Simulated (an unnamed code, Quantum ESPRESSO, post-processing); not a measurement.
# CO in line between two Sb chains: ballistic transmission, part 4 of 4

How well does the junction conduct in the ballistic limit? It is: CO in line between two Sb chains.

Quantum ESPRESSO 7.5; plane-wave DFT, LDA, GBRV ultrasoft pseudopotentials; cross-check by the unnamed code with PAW datasets.

So far. Step 2 (Ground state): The run needed 20 iterations to bring the estimated error under 1e-07 Ry; the largest force on any atom, held or free, is 6.40 eV/Å. Step 3 (The open system): At no point does T exceed the number of channels. That doesn't clear the run: at some energies its lead has fewer channels than the second code's.

### 5. Cross-check with the unnamed code

A second code with its own PAW datasets, on the same atoms.

Level of this step: plane-wave DFT, LDA, unnamed-code PAW (unnamed code).

Contents of input.yaml:

```yaml
crystal:
  lattice:
    - [7.5, 0.0, 0.0]
    - [0.0, 7.5, 0.0]
    - [0.0, 0.0, 24.2399]
  atoms:
    - { symbol: Sb, position: [0.5, 0.5, 0.0] }
    - { symbol: Sb, position: [0.5, 0.5, 0.1134493129] }
    - { symbol: Sb, position: [0.5, 0.5, 0.2268986258] }
    - { symbol: Sb, position: [0.5, 0.5, 0.3403479387] }
    - { symbol: C, position: [0.5, 0.5, 0.4216189011] }
    - { symbol: O, position: [0.5, 0.5, 0.469473884] }
    - { symbol: Sb, position: [0.5, 0.5, 0.5462027484] }
    - { symbol: Sb, position: [0.5, 0.5, 0.6596520613] }
    - { symbol: Sb, position: [0.5, 0.5, 0.7731013742] }
    - { symbol: Sb, position: [0.5, 0.5, 0.8865506871] }
kpoints:
  mp_grid: { grid: [1, 1, 4] }
hamiltonian:
  xc: lda
scf:
  occupations: { method: fermi_dirac, width: 0.1 }
  convergence: { dr2_threshold: 1.0e-08 }
output:
  transmission:
    leads: [[0, 1]]
    e_range: [-2.0, 2.0]
    de: 0.05
    kmesh: [1, 1]
    reduced_basis: true
  write_potential: true
  write_density: true
  volumetric_format: npy
```

Command:

```console
> dft run input.yaml --threads 2 --pin off --max-ram 4096MiB --backend cpu --events-out ev --progress --plain --runs-dir out
```

Numbers of over 12 decimals in the logs are rounded to 6 here.

What it wrote:

```text
Engine: dft, aarch64-unknown-linux-gnu
Pseudopotentials: kind: paw
Pseudopotential: Sb, paw, valence charge 15, recommended cutoff 420 eV (normal), Sb.paw
Pseudopotential: C, paw, valence charge 4, recommended cutoff 420 eV (normal), C.paw
Pseudopotential: O, paw, valence charge 6, recommended cutoff 420 eV (normal), O.paw
Functional definition: SPW92
  exchange = slater_x
  correlation = pw_c
Crystal: 10 atoms, lattice volume = 1363.494 Å³
Basis set: ecut = 420 eV, 26721 PW (Γ)
Bands: 78, of which v1, the nominal top of the filled ones, is band 65 counted from 1 (64 counted from 0)
Symmetry: 8 space group operations
Space group: P4mm (ITA 99), of the structure as read, at distance tolerance 1.1e-4 Å
k-points: 3 of 4 (time reversal used)
Non-local potential: Sb, projectors of the file, l = 0: 2, l = 1: 2, l = 2: 2, l = 3: 2
Non-local potential: C, projectors of the file, l = 0: 2, l = 1: 2, l = 2: 1
Non-local potential: O, projectors of the file, l = 0: 2, l = 1: 2, l = 2: 1
PAW form: soft (Blöchl's): semilocal exchange-correlation on the pseudo side does not see the compensation charge
PAW frozen core: Sb, regenerated for the run's functional, and the local potential with it (the file was generated under x = pbe(κ = 0.804, μ = 0.219515), c = pbe(β = 0.066725))
PAW frozen core: C, regenerated for the run's functional, and the local potential with it (the file was generated under x = pbe(κ = 0.804, μ = 0.219515), c = pbe(β = 0.066725))
PAW frozen core: O, regenerated for the run's functional, and the local potential with it (the file was generated under x = pbe(κ = 0.804, μ = 0.219515), c = pbe(β = 0.066725))
PAW one-centre angular grid: Sb, 590 points (default); XC on 64 Gauss nodes
PAW one-centre angular grid: C, 110 points (default); XC on 64 Gauss nodes
PAW one-centre angular grid: O, 110 points (default); XC on 64 Gauss nodes
Initial density: superposition of atomic densities (neutral atoms: chi_scale 0, normalization atom), corrected by the library's trained network
Initial wavefunctions: pseudopotential atomic-orbital guess
Functional: x = slater, c = lda
SCF iter   1: F=—  HF=-51468.422800 eV  |F-HF|=—  |Δ(HF+E_count)|=         —  Δρ=8.41e-3  dr2=1.01e1  ethr=1.77e-3  ⟨swp⟩=6.3  Hψ=918  notcnv=0
preconditioner: auto → LDOS  [insulator: Δε(μ)=0.285 eV  Ē_g=6.513 eV  σ=0.100 eV  W_gap=0.61  n_scr=130 (ndim 8)  ℏωp=6.8 eV  f_vac=0.657  D(μ)=5.98/eV (n_scr^D=18)  ε∞_Penn≈2.1  β→1.0]
SCF iter   2: F=—  HF=-51467.958320 eV  |F-HF|=—  |Δ(HF+E_count)|=   4.64e-1  Δρ=5.87e-3  dr2=2.12e0  ethr=1.77e-3  ⟨swp⟩=4.3  Hψ=438  notcnv=0
SCF iter   3: F=—  HF=-51467.725698 eV  |F-HF|=—  |Δ(HF+E_count)|=   2.33e-1  Δρ=1.33e-3  dr2=6.22e-2  ethr=1.63e-3  ⟨swp⟩=3.0  Hψ=371  notcnv=0
SCF iter   4: F=—  HF=-51467.715087 eV  |F-HF|=—  |Δ(HF+E_count)|=   1.06e-2  Δρ=3.29e-4  dr2=2.64e-3  ethr=4.78e-5  ⟨swp⟩=2.0  Hψ=421  notcnv=0
SCF iter   5: F=—  HF=-51467.714770 eV  |F-HF|=—  |Δ(HF+E_count)|=   3.17e-4  Δρ=7.37e-5  dr2=1.21e-4  ethr=2.03e-6  ⟨swp⟩=2.0  Hψ=412  notcnv=0
SCF iter   6: F=—  HF=-51467.714789 eV  |F-HF|=—  |Δ(HF+E_count)|=   1.92e-5  Δρ=2.82e-5  dr2=1.39e-5  ethr=9.32e-8  ⟨swp⟩=2.0  Hψ=418  notcnv=0
SCF iter   7: F=—  HF=-51467.714791 eV  |F-HF|=—  |Δ(HF+E_count)|=   1.68e-6  Δρ=8.15e-6  dr2=1.62e-6  ethr=1.07e-8  ⟨swp⟩=2.0  Hψ=423  notcnv=0
SCF iter   8: F=—  HF=-51467.714462 eV  |F-HF|=—  |Δ(HF+E_count)|=   3.29e-4  Δρ=2.24e-6  dr2=1.12e-7  ethr=1.25e-9  ⟨swp⟩=2.0  Hψ=431  notcnv=0
SCF iter   9: F=-51467.714462 eV  HF=-51467.714462 eV  |F-HF|=7.71e-10  |Δ(HF+E_count)|=   1.84e-8  Δρ=5.51e-7  dr2=5.95e-9  ethr=7.69e-12  ⟨swp⟩=9.0  Hψ=686  notcnv=0
SCF 1 converged in 9 iterations: F = -51467.714462 eV  dr2 = 5.95e-9
  greatest PAW one-centre occupation: 0.999 electrons in one spin orbital (limit 2), on the Sb atom at site 6 (counted from 0), in its partial waves of l = 2
transmission: 31 of 186 steps passed
transmission: 62 of 186 steps passed
[...]
transmission: 186 of 186 steps passed
WARN: The output density's exchange-correlation potential varies sharply where the density is thin. Do not read a vacuum level from v_tot or v_xc, or from such a field of the output density. On a cell that repeats whose density bears no net charge and no dipole along the vacuum's axis use v_es (v_loc + v_h of the components); under efield.dipole_correction with no amplitude use v_es + v_field, which holds any externa [...]
SCF converged after 9 iterations
Free energy (F): -51467.714462 eV
Harris-Foulkes:  -51467.714462 eV  (|F-HF|=7.71e-10)
Internal energy: -51467.453879 eV  (E = F + TS)
E sigma→0 (E₀):  -51467.584170 eV
Entropy (-TS):   -0.260583 eV (-26.058 meV/atom)
Fermi energy:    -2.219209 eV
--- Per-component energies (eV) ---
  E_band       = -2881.238047
  E_kinetic    = 1920.963170
  E_local      = -28806.751199  (includes V_loc(G=0)·N_el)
  E_nonlocal   = 3011.058715
  E_hartree    = 12953.250654
  E_xc         = -1205.447946
  E_vxc        = -907.912389  (∫ρ·V_xc dr)
  E_paw        = -35651.364055  (= ΣΔE_a)
  E_vpaw       = -4005.103640  (= ΣTr[D̂ρ^β])
  E_aug_tail   = 0.002618  (compensation charges beyond the density's cutoff)
  E_ewald      = -3693.796178
  E_core_change = 4.630342  (= ΣΔE_core)
  E_smearing   = -0.260583  (= −TS)
  E_closure    = -0.000000  (closes the sum)
  Σ components = -51467.714462   (vs F -51467.714462, Δ=0.00e0)
--- Band table (eV) ---
  k-point 0: bands = [... 61 lower, -3.2061, -3.2061, -2.2789, -2.2789, -2.1019, -2.1019, -1.8033, -1.0567, ... 9 higher]
  k-point 1: bands = [... 61 lower, -3.0362, -3.0362, -2.4900, -2.4900, -1.9506, -1.8825, -1.8825, -1.2110, ... 9 higher]
  k-point 2: bands = [... 61 lower, -2.8632, -2.8632, -2.6850, -2.6850, -2.0950, -1.6881, -1.6881, -1.3894, ... 9 higher]
--- Transmission ---
  basis      : 497 plane waves across, 31 finite elements along
  points     : 1, standing for a mesh of 1 x 1
  energies   : 81 from -2.000000 to 2.000000 eV about the Fermi level, 0.050000 eV apart; the leads are filled to 0.000000 eV, and channels, transmission and decay are at 0.000000 eV
  crystal 0  : Sb1, at the sites [0, 1], period 2.7500 Å, over 22.00 Å; its Hamiltonian steps by up to 157.3 meV: too much for a lead, lay more layers or, if its atoms are ordered, name the step of that order
    offset         : up to 0.0000 Å between an atom of the period and one for which it stands
    channels       : 3.000000e0 a spin
    conductance    : none, the energies end too early or step too widely for 300 K: set another output.transmission.e_range or a lower de, or, where they end at an eighth of basis.ecutwfc, a higher one
  junction   : crystal 0 to crystal 0, -0.68 to 20.81 Å
    transmission   : 1.683860e0 a spin
    error estimate : 1.278176e-5 a spin from the reduction of the transverse basis, at the most 2.817478e-4 at -1.700000 eV
    conductance    : none, the energies end too early or step too widely for 300 K: set another output.transmission.e_range or a lower de, or, where they end at an eighth of basis.ecutwfc, a higher one
```

Run time: 86 s. Hardware: 2 threads of Arm Neoverse V2, shared host; peak memory 1.4 GiB; 2.8 min of CPU time.

This step gave:

| Quantity | Value |
| --- | --- |
| free energy | -51467.7145 eV |
| energy at zero smearing | -51467.5842 eV |
| smearing term TS | 0.2606 eV |
| Fermi energy | -2.219 eV |
| symmetry operations | 8 |
| transmission at the Fermi level, one spin | 1.684 |
| step of the lead's Hamiltonian over a period | 157.3 meV |

Per spin. The transmission by energy, zero at the Fermi level:

```csv
energy (eV),transmission
-2.0000,0.0443
-1.7500,0.0477
-1.6500,1.92
-1.5000,1.77
-1.2500,1.82
-1.0000,1.73
-0.7500,1.60
-0.5000,1.59
-0.2500,1.65
0.0000,1.68
0.2500,1.60
0.5000,1.41
0.7500,1.18
1.0000,1.01
1.2500,0.887
1.5000,0.765
1.7500,0.432
2.0000,0.0790
```

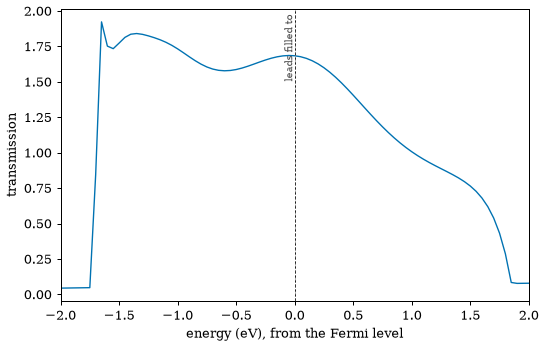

Transmission against energy.

Per spin. The open channels by energy, zero at the Fermi level:

```csv
energy (eV),open channels
-2.000,1
-1.800,1
-1.600,3
-1.400,3
-1.200,3
-1.000,3
-0.800,3
-0.600,3
-0.400,3
-0.200,3
0.000,3
0.200,3
0.400,3
0.600,3
0.800,3
1.000,3
1.200,3
1.400,3
1.600,3
1.800,3
2.000,1
```

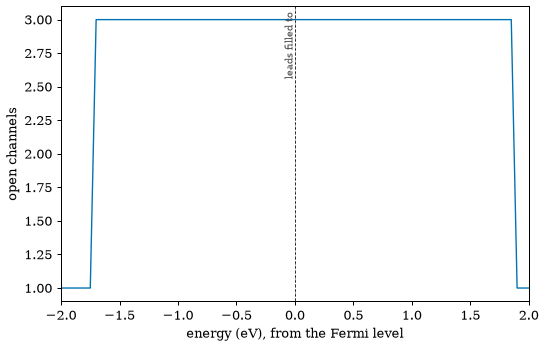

Open channels against energy.

The unnamed code finds T = 1.68 against pwcond's 1.76.

### 6. All levels side by side

All levels:

```csv
step,T at the Fermi level (per spin),conductance (G0),r.m.s. T(E) from the first,CPU time of the step (s),peak memory (GiB)
unnamed code,1.684,-,0,166.2,1.365
pwcond,1.757,1.757,0.1134,-,-
"pwcond, changed setting",1.769,1.769,0.08879,-,-
```

Per spin. The transmission by energy, zero at the Fermi level:

```csv
energy (eV),unnamed code,pwcond,"pwcond, changed setting"
-2.00,0.0443,0.0442,0.0452
-1.70,0.845,1.31,0.810
-1.40,1.84,1.86,1.86
-1.10,1.78,1.79,1.80
-0.80,1.62,1.60,1.61
-0.50,1.59,1.43,1.47
-0.20,1.67,1.80,1.81
0.00,1.68,1.76,1.77
0.20,1.63,1.60,1.62
0.50,1.41,1.34,1.35
0.80,1.14,1.16,1.17
1.10,0.954,1.00,1.01
1.40,0.822,0.741,0.743
1.70,0.539,0.386,0.388
2.00,0.0790,0.0611,0.0472
```

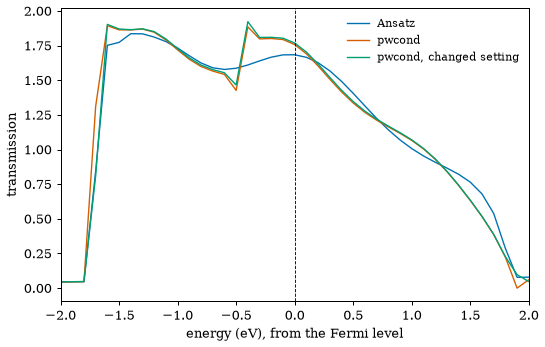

Transmission against energy.

### 7. A check by hand

G = 1.76 × 77.48 µS = 136 µS a cell, a resistance of 7.34 kΩ.

### 8. What came out

| Item | Value |
| --- | --- |
| conductance from T at the Fermi level, a cell (G₀ = 2e²/h) | 1.76 G₀ |
| lead channels per spin | 3.00 |
| the same conductance by the unnamed code | 1.68 G₀ |

The junction conducts 1.76 G₀ a cell at the Fermi level (LDA, GBRV ultrasoft). At the Fermi level the junction passes 59 % of what the leads offer. At the Fermi level pwcond and the unnamed code differ by 4.4 %, a close match. The unnamed code finds a step of 157 meV across the lead's period inside the junction cell: the lead is too short to be bulk-like, which bears on both codes. Over -2 to 2 eV, T lies between 0 and 1.9 per spin. pwcond's lead, cut out of the junction cell, has fewer channels than the unnamed code's near 1.9 eV, so its T is in doubt there. The geometry is as built, not relaxed, and the leads are short.

[Logs are printed without paths, hosts, clocks, repeated set-up lines and the standing remarks that a program may print on its own settings, such as how far it seeks lower states.]

[Hosts, paths, dates, database ids (printed as entryN), source tags and the programs' standing remarks are cut or masked in the printed files.]

[Maps of the electrostatic potential energy from the unnamed code leave out the sawtooth potential of an applied field or a dipole correction, so their vacuum need not be flat; planar profiles and work functions include it.]
